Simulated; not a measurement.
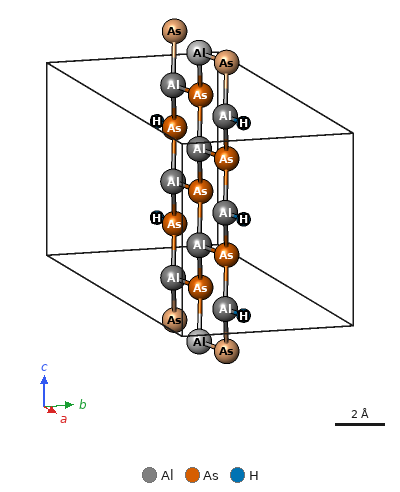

**Figure 1.** The starting structure (ball-and-stick view of the 2 repeat of the cell, with the vacuum cut short, seen slightly off an axis; neighbours outside the cell are drawn fainter). An atom can appear more than once, as a periodic image.

# Geometry relaxation, with input and output: Al3As3H2 (part 1 of 4)

Al3As3H2 (8 atoms in the cell), computed with DFT PBE, scalar-relativistic, plane waves, PAW, no spin polarisation.

The run did not end well. It belongs to a series of runs on one base structure; here: zigzag ribbon, 3 formula units a period, edges capped with H.

## Input
```yaml
crystal:
  lattice:
    - [20.3, 0.0, 0.0]
    - [0.0, 9.7, 0.0]
    - [0.0, 0.0, 4.0582610861]
  atoms:
    - { symbol: Al, position: [0.3537873772, 0.4774173636, 1.0] }
    - { symbol: Al, position: [0.5269182735, 0.4774173636, 0.5] }
    - { symbol: Al, position: [0.7000491699, 0.4774173636, 0.0] }
    - { symbol: As, position: [0.2960770784, 0.5225826364, 0.5] }
    - { symbol: As, position: [0.4692079747, 0.5225826364, 0.0] }
    - { symbol: As, position: [0.6423388711, 0.5225826364, 0.5] }
    - { symbol: H, position: [0.7775242047, 0.5077341455, 0.0] }
    - { symbol: H, position: [0.2224757953, 0.4937816936, 0.5] }
basis:
  ecutwfc: 420
kpoints:
  mp_grid: { grid: [1, 1, 13] }
hamiltonian:
  xc: pbe
scf:
  occupations: { method: gaussian, width: 0.05 }
output:
  forces: true
  stress: true
  eigenvalues: true
  populations: true
  write_density: true
  write_potential: true
  elf: true
  volumetric_format: npy
relax:
  adjacent_minimum: "off"
  f_tol: 0.02
  max_steps: 45
  cell: { fix: [a, b, alpha, beta, gamma], stress_tol: 0.03 }
```

Run on 4 threads of Arm Neoverse V2, 24 GiB of memory available, shared host.

Run as:
```bash
dft run input.yaml --threads 4 --pin off --max-ram 11264MiB --backend cpu --events-out ev --progress --plain --runs-dir out
```

## The program's output
```
Engine: dft, aarch64-unknown-linux-gnu
Pseudopotentials: kind: paw
Pseudopotential: Al, paw, valence charge 3, recommended cutoff 420 eV (normal), Al.paw
Pseudopotential: As, paw, valence charge 15, recommended cutoff 420 eV (normal), As.paw
Pseudopotential: H, paw, valence charge 1, recommended cutoff 420 eV (normal), H.paw
Functional definition: PBE
  parameter kappa = 0.804
  parameter beta = 0.06672455060314922
  exchange = pbe_x(kappa = kappa, mu = beta*pi^2/3)
  correlation = pbe_c(beta = beta)
Crystal: 8 atoms, lattice volume = 799.112 Å³
Basis set: ecut = 420 eV, 15619 PW (Γ), exchange–correlation on 288×144×60 points (8 copies of the dense FFT grid, shifted against one another)
Bands: 36, of which v1, the nominal top of the filled ones, is band 28 counted from 1 (27 counted from 0)
Symmetry: 2 space group operations
Space group: Pm (ITA 6), of the structure as read, at distance tolerance 9.3e-5 Å
k-points: 7 of 13
Non-local potential: Al, projectors of the file, l = 0: 2, l = 1: 2, l = 2: 1
Non-local potential: As, projectors of the file, l = 0: 2, l = 1: 2, l = 2: 3, l = 3: 1
Non-local potential: H, projectors of the file, l = 0: 2, l = 1: 1
PAW form: soft (Blöchl's): semilocal exchange-correlation on the pseudo side does not see the compensation charge
PAW one-centre angular grid: Al, 110 points (default); XC on 64 Gauss nodes
PAW one-centre angular grid: As, 590 points (default); XC on 64 Gauss nodes
PAW one-centre angular grid: H, 110 points (default); XC on 64 Gauss nodes
Initial density: superposition of atomic densities (neutral atoms: chi_scale 0, normalization atom), corrected by the library's trained network
Initial wavefunctions: pseudopotential atomic-orbital guess
Functional: x = pbe(κ = 0.804, μ = 0.2195149727645171), c = pbe(β = 0.06672455060314922)
SCF iter   1: F=—  HF=-16211.580257 eV  |F-HF|=—  |Δ(HF+E_count)|=         —  Δρ=1.64e-3  dr2=4.65e-2  ethr=1.77e-3  ⟨swp⟩=9.7  Hψ=1315  notcnv=0
preconditioner: auto → Resta (q_TF=auto, 1.752 Å⁻¹)  ε∞=1.7  [insulator: Δε(μ)=2.076 eV  Ē_g=7.746 eV  σ=0.050 eV  W_gap=1.00  n_scr=68 (ndim 8)  ℏωp=6.7 eV  f_vac=0.698  D(μ)=0.00/eV (n_scr^D=0)  ε∞_Penn≈1.7  vacuum switching on, ρ_ref=4.4e-3 e/Å³]
SCF iter   2: F=—  HF=-16211.580121 eV  |F-HF|=—  |Δ(HF+E_count)|=   1.36e-4  Δρ=7.50e-4  dr2=7.50e-3  ethr=8.31e-5  ⟨swp⟩=2.6  Hψ=407  notcnv=0  defer=23
SCF iter   3: F=—  HF=-16211.583323 eV  |F-HF|=—  |Δ(HF+E_count)|=   3.20e-3  Δρ=3.07e-4  dr2=2.59e-3  ethr=1.34e-5  ⟨swp⟩=2.1  Hψ=351  notcnv=0  defer=23
SCF iter   4: F=—  HF=-16211.583688 eV  |F-HF|=—  |Δ(HF+E_count)|=   3.65e-4  Δρ=1.11e-4  dr2=1.52e-4  ethr=4.62e-6  ⟨swp⟩=2.0  Hψ=277  notcnv=0  defer=23
SCF iter   5: F=—  HF=-16211.583851 eV  |F-HF|=—  |Δ(HF+E_count)|=   1.63e-4  Δρ=3.64e-5  dr2=1.82e-5  ethr=2.71e-7  ⟨swp⟩=2.0  Hψ=302  notcnv=0  defer=23
SCF iter   6: F=—  HF=-16211.583889 eV  |F-HF|=—  |Δ(HF+E_count)|=   3.78e-5  Δρ=1.33e-5  dr2=5.27e-6  ethr=3.25e-8  ⟨swp⟩=2.0  Hψ=335  notcnv=0  defer=23
SCF iter   7: F=—  HF=-16211.583889 eV  |F-HF|=—  |Δ(HF+E_count)|=   1.85e-7  Δρ=4.24e-6  dr2=2.34e-7  ethr=9.41e-9  ⟨swp⟩=2.0  Hψ=283  notcnv=0  defer=23
SCF iter   8: F=-16211.583889 eV  HF=-16211.583889 eV  |F-HF|=4.78e-8  |Δ(HF+E_count)|=   4.25e-7  Δρ=1.74e-6  dr2=3.85e-8  ethr=1.79e-10  ⟨swp⟩=20.7  Hψ=1981  notcnv=0
SCF 1 converged in 8 iterations: F = -16211.583889 eV  dr2 = 3.85e-8
  greatest PAW one-centre occupation: 0.999 electrons in one spin orbital (limit 2), on the As atom at site 3 (counted from 0), in its partial waves of l = 2
relax step   1: F+E_penalty+E_count = -16211.58388933 eV  Δ(F+E_penalty+E_count) = +0.000e0 eV  max|allowed force component| = 4.542e-1 eV/Å  Δτ_max = 0.0000 Å  P = -0.079 GPa  Ω = 799.112 Å³  fix = [a, b, alpha, beta, gamma]  reactions: a -0.212, b +0.020 GPa; gamma -0.022 GPa/rad  (8 SCF iters, dr2 threshold 1.00e-7 eV, accepted)
Crystal: 8 atoms, lattice volume = 801.795 Å³
Basis set: ecut = 420 eV, 15647 PW (Γ), exchange–correlation on 288×144×60 points (8 copies of the dense FFT grid, shifted against one another)
Initial density: handed on by an earlier stage of this run
Initial wavefunctions: those handed on with the density
iter 1 solved again at ethr=1.99e-4 eV; its pass at ethr=3.10e-3 eV (dr2=1.11e-1 eV) is discarded
SCF iter   1: F=—  HF=-16211.751263 eV  |F-HF|=—  |Δ(HF+E_count)|=         —  Δρ=3.87e-3  dr2=1.13e-1  ethr=1.99e-4  ⟨swp⟩=1.4  Hψ=1372  notcnv=0
preconditioner: auto → Resta (q_TF=auto, 1.751 Å⁻¹)  ε∞=1.7  [insulator: Δε(μ)=2.278 eV  Ē_g=7.795 eV  σ=0.050 eV  W_gap=1.00  n_scr=68 (ndim 8)  ℏωp=6.7 eV  f_vac=0.699  D(μ)=0.00/eV (n_scr^D=0)  ε∞_Penn≈1.7  vacuum switching on, ρ_ref=4.4e-3 e/Å³]
SCF iter   2: F=—  HF=-16211.733546 eV  |F-HF|=—  |Δ(HF+E_count)|=   1.77e-2  Δρ=1.83e-3  dr2=2.25e-2  ethr=1.99e-4  ⟨swp⟩=3.3  Hψ=392  notcnv=0
SCF iter   3: F=—  HF=-16211.734247 eV  |F-HF|=—  |Δ(HF+E_count)|=   7.01e-4  Δρ=6.48e-4  dr2=1.18e-2  ethr=4.02e-5  ⟨swp⟩=3.1  Hψ=420  notcnv=0
SCF iter   4: F=—  HF=-16211.732045 eV  |F-HF|=—  |Δ(HF+E_count)|=   2.20e-3  Δρ=1.58e-4  dr2=2.10e-4  ethr=2.11e-5  ⟨swp⟩=2.0  Hψ=316  notcnv=0
SCF iter   5: F=—  HF=-16211.732252 eV  |F-HF|=—  |Δ(HF+E_count)|=   2.06e-4  Δρ=4.73e-5  dr2=3.50e-5  ethr=3.76e-7  ⟨swp⟩=2.0  Hψ=330  notcnv=0  defer=2
SCF iter   6: F=—  HF=-16211.732258 eV  |F-HF|=—  |Δ(HF+E_count)|=   6.45e-6  Δρ=1.22e-5  dr2=1.83e-6  ethr=6.24e-8  ⟨swp⟩=2.0  Hψ=313  notcnv=0  defer=2
SCF iter   7: F=-16211.732259 eV  HF=-16211.732259 eV  |F-HF|=1.96e-8  |Δ(HF+E_count)|=   1.02e-6  Δρ=4.19e-6  dr2=2.65e-7  ethr=1.43e-9  ⟨swp⟩=16.0  Hψ=2184  notcnv=0
SCF 2 converged in 7 iterations: F = -16211.732259 eV  dr2 = 2.65e-7
  Residual-converged pass: ⟨swp⟩=1.1  Hψ=281  notcnv=0  max |occ|·‖R‖ = 7.0e-9 eV (tolerance 1.0e-8 eV)  dr2=2.65e-7  dr2_onsite=3.04e-8  max |Δocc| = 6.3e-240
relax step   2: F+E_penalty+E_count = -16211.73225911 eV  Δ(F+E_penalty+E_count) = -1.484e-1 eV  max|allowed force component| = 6.091e-1 eV/Å  Δτ_max = 0.1930 Å  P = -0.024 GPa  Ω = 801.795 Å³  energy of the carried Pulay correction = -1.652e-4 eV  fix = [a, b, alpha, beta, gamma]  reactions: a -0.117, b +0.041 GPa; gamma +0.070 GPa/rad  (7 SCF iters, dr2 threshold 8.00e-7 eV, accepted)
[... from here on the SCF iterations and repeated set-up lines of each step are left out, up to the last step ...]
SCF 3 converged in 7 iterations: F = -16211.798800 eV  dr2 = 2.66e-7
relax step   3: F+E_penalty+E_count = -16211.79879994 eV  Δ(F+E_penalty+E_count) = -6.654e-2 eV  max|allowed force component| = 8.588e-1 eV/Å  Δτ_max = 0.1916 Å  P = -0.037 GPa  Ω = 796.753 Å³  energy of the carried Pulay correction = +1.457e-4 eV  fix = [a, b, alpha, beta, gamma]  reactions: a -0.150, b -0.016 GPa; gamma +0.118 GPa/rad  (7 SCF iters, dr2 threshold 8.00e-7 eV, accepted)
SCF 4 converged in 7 iterations: F = -16211.868851 eV  dr2 = 6.51e-7
relax step   4: F+E_penalty+E_count = -16211.86885059 eV  Δ(F+E_penalty+E_count) = -7.005e-2 eV  max|allowed force component| = 2.196e-1 eV/Å  Δτ_max = 0.2000 Å  P = +0.008 GPa  Ω = 794.726 Å³  energy of the carried Pulay correction = +2.712e-4 eV  fix = [a, b, alpha, beta, gamma]  reactions: a -0.021, b +0.023 GPa; gamma +0.027 GPa/rad  (7 SCF iters, dr2 threshold 8.00e-7 eV, accepted)
SCF 5 converged in 7 iterations: F = -16211.884142 eV  dr2 = 6.27e-7
relax step   5: F+E_penalty+E_count = -16211.88414202 eV  Δ(F+E_penalty+E_count) = -1.529e-2 eV  max|allowed force component| = 5.435e-1 eV/Å  Δτ_max = 0.1952 Å  P = -0.109 GPa  Ω = 793.252 Å³  energy of the carried Pulay correction = +3.628e-4 eV  fix = [a, b, alpha, beta, gamma]  reactions: a -0.223, b -0.086 GPa; gamma +0.106 GPa/rad  (7 SCF iters, dr2 threshold 8.00e-7 eV, accepted)
SCF 6 converged in 7 iterations: F = -16211.934072 eV  dr2 = 4.82e-7
relax step   6: F+E_penalty+E_count = -16211.93407185 eV  Δ(F+E_penalty+E_count) = -4.993e-2 eV  max|allowed force component| = 1.788e-1 eV/Å  Δτ_max = 0.2000 Å  P = -0.062 GPa  Ω = 792.236 Å³  energy of the carried Pulay correction = +4.259e-4 eV  fix = [a, b, alpha, beta, gamma]  reactions: a -0.124, b -0.014 GPa; gamma +0.034 GPa/rad  (7 SCF iters, dr2 threshold 8.00e-7 eV, accepted)
SCF 7 converged in 7 iterations: F = -16211.959243 eV  dr2 = 4.70e-7
relax step   7: F+E_penalty+E_count = -16211.95924273 eV  Δ(F+E_penalty+E_count) = -2.517e-2 eV  max|allowed force component| = 1.677e-1 eV/Å  Δτ_max = 0.1950 Å  P = -0.115 GPa  Ω = 791.048 Å³  energy of the carried Pulay correction = +4.999e-4 eV  fix = [a, b, alpha, beta, gamma]  reactions: a -0.215, b -0.017 GPa; gamma +0.000 GPa/rad  (7 SCF iters, dr2 threshold 8.00e-7 eV, accepted)
SCF 8 converged in 7 iterations: F = -16211.981560 eV  dr2 = 4.17e-7
relax step   8: F+E_penalty+E_count = -16211.98156020 eV  Δ(F+E_penalty+E_count) = -2.232e-2 eV  max|allowed force component| = 1.888e-1 eV/Å  Δτ_max = 0.1955 Å  P = -0.078 GPa  Ω = 790.148 Å³  energy of the carried Pulay correction = +5.560e-4 eV  fix = [a, b, alpha, beta, gamma]  reactions: a -0.144, b -0.011 GPa; gamma -0.006 GPa/rad  (7 SCF iters, dr2 threshold 8.00e-7 eV, accepted)
SCF 9 converged in 7 iterations: F = -16211.998703 eV  dr2 = 4.64e-7
relax step   9: F+E_penalty+E_count = -16211.99870277 eV  Δ(F+E_penalty+E_count) = -1.714e-2 eV  max|allowed force component| = 2.258e-1 eV/Å  Δτ_max = 0.1970 Å  P = -0.123 GPa  Ω = 789.002 Å³  energy of the carried Pulay correction = +6.275e-4 eV  fix = [a, b, alpha, beta, gamma]  reactions: a -0.216, b -0.073 GPa; gamma +0.016 GPa/rad  (7 SCF iters, dr2 threshold 8.00e-7 eV, accepted)
SCF 10 converged in 7 iterations: F = -16212.020277 eV  dr2 = 4.48e-7
relax step  10: F+E_penalty+E_count = -16212.02027682 eV  Δ(F+E_penalty+E_count) = -2.157e-2 eV  max|allowed force component| = 2.692e-1 eV/Å  Δτ_max = 0.1961 Å  P = -0.017 GPa  Ω = 787.487 Å³  energy of the carried Pulay correction = +7.222e-4 eV  fix = [a, b, alpha, beta, gamma]  reactions: a -0.094, b +0.071 GPa; gamma -0.026 GPa/rad  (7 SCF iters, dr2 threshold 8.00e-7 eV, accepted)
SCF 11 converged in 7 iterations: F = -16212.036411 eV  dr2 = 4.73e-7
relax step  11: F+E_penalty+E_count = -16212.03641148 eV  Δ(F+E_penalty+E_count) = -1.613e-2 eV  max|allowed force component| = 2.449e-1 eV/Å  Δτ_max = 0.1953 Å  P = -0.096 GPa  Ω = 785.947 Å³  energy of the carried Pulay correction = +8.187e-4 eV  fix = [a, b, alpha, beta, gamma]  reactions: a -0.152, b -0.091 GPa; gamma -0.030 GPa/rad  (7 SCF iters, dr2 threshold 8.00e-7 eV, accepted)
SCF 12 converged in 7 iterations: F = -16212.050570 eV  dr2 = 3.36e-7
relax step  12: F+E_penalty+E_count = -16212.05056975 eV  Δ(F+E_penalty+E_count) = -1.416e-2 eV  max|allowed force component| = 3.702e-1 eV/Å  Δτ_max = 0.1918 Å  P = -0.004 GPa  Ω = 785.066 Å³  energy of the carried Pulay correction = +8.740e-4 eV  fix = [a, b, alpha, beta, gamma]  reactions: a -0.020, b -0.039 GPa; gamma +0.046 GPa/rad  (7 SCF iters, dr2 threshold 8.00e-7 eV, accepted)
SCF 13 converged in 7 iterations: F = -16212.068007 eV  dr2 = 5.61e-7
relax step  13: F+E_penalty+E_count = -16212.06800750 eV  Δ(F+E_penalty+E_count) = -1.744e-2 eV  max|allowed force component| = 1.164e-1 eV/Å  Δτ_max = 0.1950 Å  P = -0.059 GPa  Ω = 783.680 Å³  energy of the carried Pulay correction = +9.610e-4 eV  fix = [a, b, alpha, beta, gamma]  reactions: a -0.096, b -0.067 GPa; gamma +0.005 GPa/rad  (7 SCF iters, dr2 threshold 8.00e-7 eV, accepted)
SCF 14 converged in 7 iterations: F = -16212.080864 eV  dr2 = 5.37e-7
relax step  14: F+E_penalty+E_count = -16212.08086397 eV  Δ(F+E_penalty+E_count) = -1.286e-2 eV  max|allowed force component| = 1.652e-1 eV/Å  Δτ_max = 0.1947 Å  P = -0.070 GPa  Ω = 782.938 Å³  energy of the carried Pulay correction = +1.008e-3 eV  fix = [a, b, alpha, beta, gamma]  reactions: a -0.080, b -0.117 GPa; gamma -0.020 GPa/rad  (7 SCF iters, dr2 threshold 8.00e-7 eV, accepted)
SCF 15 converged in 8 iterations: F = -16212.093676 eV  dr2 = 5.62e-8
relax step  15: F+E_penalty+E_count = -16212.09367648 eV  Δ(F+E_penalty+E_count) = -1.281e-2 eV  max|allowed force component| = 1.614e-1 eV/Å  Δτ_max = 0.1951 Å  P = +0.046 GPa  Ω = 782.731 Å³  energy of the carried Pulay correction = +1.021e-3 eV  fix = [a, b, alpha, beta, gamma]  reactions: a +0.002, b +0.102 GPa; gamma +0.005 GPa/rad  (8 SCF iters, dr2 threshold 8.00e-7 eV, accepted)
SCF 16 converged in 7 iterations: F = -16212.100022 eV  dr2 = 5.68e-7
relax step  16: F+E_penalty+E_count = -16212.10002198 eV  Δ(F+E_penalty+E_count) = -6.345e-3 eV  max|allowed force component| = 3.902e-1 eV/Å  Δτ_max = 0.1954 Å  P = -0.099 GPa  Ω = 781.834 Å³  energy of the carried Pulay correction = +1.077e-3 eV  fix = [a, b, alpha, beta, gamma]  reactions: a -0.103, b -0.180 GPa; gamma -0.020 GPa/rad  (7 SCF iters, dr2 threshold 8.00e-7 eV, accepted)
SCF 17 converged in 7 iterations: F = -16212.112524 eV  dr2 = 6.56e-7
relax step  17: F+E_penalty+E_count = -16212.11252393 eV  Δ(F+E_penalty+E_count) = -1.250e-2 eV  max|allowed force component| = 1.842e-1 eV/Å  Δτ_max = 0.1956 Å  P = -0.087 GPa  Ω = 781.611 Å³  energy of the carried Pulay correction = +1.091e-3 eV  fix = [a, b, alpha, beta, gamma]  reactions: a -0.102, b -0.108 GPa; gamma -0.007 GPa/rad  (7 SCF iters, dr2 threshold 8.00e-7 eV, accepted)
SCF 18 converged in 7 iterations: F = -16212.121487 eV  dr2 = 3.00e-7
relax step  18: F+E_penalty+E_count = -16212.12148665 eV  Δ(F+E_penalty+E_count) = -8.963e-3 eV  max|allowed force component| = 1.892e-1 eV/Å  Δτ_max = 0.1933 Å  P = +0.017 GPa  Ω = 782.128 Å³  energy of the carried Pulay correction = +1.059e-3 eV  fix = [a, b, alpha, beta, gamma]  reactions: a -0.003, b +0.029 GPa; gamma -0.031 GPa/rad  (7 SCF iters, dr2 threshold 8.00e-7 eV, accepted)
SCF 19 converged in 8 iterations: F = -16212.132302 eV  dr2 = 1.14e-7
relax step  19: F+E_penalty+E_count = -16212.13230212 eV  Δ(F+E_penalty+E_count) = -1.082e-2 eV  max|allowed force component| = 1.781e-1 eV/Å  Δτ_max = 0.1953 Å  P = -0.061 GPa  Ω = 781.278 Å³  energy of the carried Pulay correction = +1.112e-3 eV  fix = [a, b, alpha, beta, gamma]  reactions: a -0.071, b -0.090 GPa; gamma -0.004 GPa/rad  (8 SCF iters, dr2 threshold 8.00e-7 eV, accepted)
SCF 20 converged in 8 iterations: F = -16212.140529 eV  dr2 = 7.14e-8
relax step  20: F+E_penalty+E_count = -16212.14052947 eV  Δ(F+E_penalty+E_count) = -8.227e-3 eV  max|allowed force component| = 8.475e-2 eV/Å  Δτ_max = 0.1943 Å  P = -0.065 GPa  Ω = 780.831 Å³  energy of the carried Pulay correction = +1.141e-3 eV  fix = [a, b, alpha, beta, gamma]  reactions: a -0.083, b -0.064 GPa; gamma +0.020 GPa/rad  (8 SCF iters, dr2 threshold 8.00e-7 eV, accepted)
SCF 21 converged in 8 iterations: F = -16212.145707 eV  dr2 = 4.10e-8
relax step  21: F+E_penalty+E_count = -16212.14570716 eV  Δ(F+E_penalty+E_count) = -5.178e-3 eV  max|allowed force component| = 2.924e-1 eV/Å  Δτ_max = 0.1942 Å  P = -0.093 GPa  Ω = 780.347 Å³  energy of the carried Pulay correction = +1.171e-3 eV  fix = [a, b, alpha, beta, gamma]  reactions: a -0.079, b -0.166 GPa; gamma -0.020 GPa/rad  (8 SCF iters, dr2 threshold 4.49e-7 eV, accepted)
SCF 22 converged in 7 iterations: F = -16212.155842 eV  dr2 = 7.72e-7
relax step  22: F+E_penalty+E_count = -16212.15584220 eV  Δ(F+E_penalty+E_count) = -1.014e-2 eV  max|allowed force component| = 1.108e-1 eV/Å  Δτ_max = 0.1909 Å  P = -0.070 GPa  Ω = 780.230 Å³  energy of the carried Pulay correction = +1.178e-3 eV  fix = [a, b, alpha, beta, gamma]  reactions: a -0.069, b -0.111 GPa; gamma +0.017 GPa/rad  (7 SCF iters, dr2 threshold 8.00e-7 eV, accepted)
SCF 23 converged in 8 iterations: F = -16212.164351 eV  dr2 = 7.44e-8
relax step  23: F+E_penalty+E_count = -16212.16435140 eV  Δ(F+E_penalty+E_count) = -8.509e-3 eV  max|allowed force component| = 8.586e-2 eV/Å  Δτ_max = 0.1951 Å  P = -0.051 GPa  Ω = 779.753 Å³  energy of the carried Pulay correction = +1.209e-3 eV  fix = [a, b, alpha, beta, gamma]  reactions: a -0.054, b -0.090 GPa; gamma +0.009 GPa/rad  (8 SCF iters, dr2 threshold 7.67e-7 eV, accepted)
SCF 24 converged in 8 iterations: F = -16212.171683 eV  dr2 = 9.94e-8
relax step  24: F+E_penalty+E_count = -16212.17168311 eV  Δ(F+E_penalty+E_count) = -7.332e-3 eV  max|allowed force component| = 9.179e-2 eV/Å  Δτ_max = 0.1950 Å  P = -0.028 GPa  Ω = 779.084 Å³  energy of the carried Pulay correction = +1.251e-3 eV  fix = [a, b, alpha, beta, gamma]  reactions: a -0.034, b -0.047 GPa; gamma +0.024 GPa/rad  (8 SCF iters, dr2 threshold 4.61e-7 eV, accepted)
SCF 25 converged in 8 iterations: F = -16212.176431 eV  dr2 = 1.40e-7
```

The PBE cell relaxation behind this (8 atoms in its input) lasted 4.7 min of wall time on 4 threads of Arm Neoverse V2. The machine was shared, and the program was a development build.
